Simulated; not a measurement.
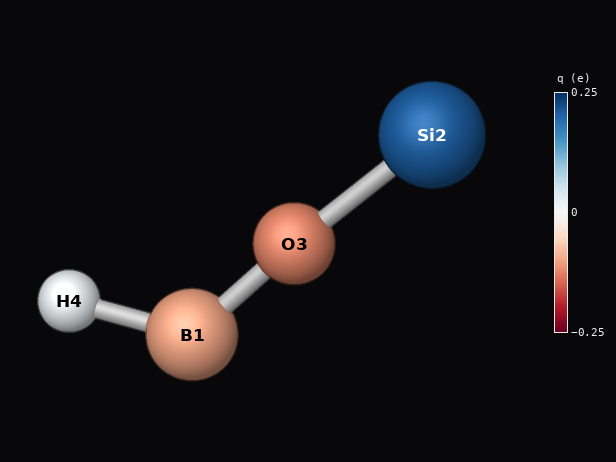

Atoms are coloured by their Mulliken charges. The geometry was computed by an optimisation with PBE-D4/def2-SVP. No frequency run is at hand to confirm it as a minimum. Method: RKS PBE-D4/def2-SVP.

Which atom carries the highest charge (most positive or least negative)?

Si2 (0.21 e).

And the lowest?

O3 (−0.12 e).

Give the Mulliken charges atom by atom.

| atom | value (e) |
| --- | --- |
| B1 | −0.10 |
| Si2 | 0.21 |
| O3 | −0.12 |
| H4 | 0.01 |

Mulliken values depend strongly on the basis set and can even reverse the polarity of a bond.

Run time: the run behind this (4 atoms in its input) needed 6.5 s on 2 threads of Arm Neoverse V2. The host was shared, so the time is rough. The program was a development build.
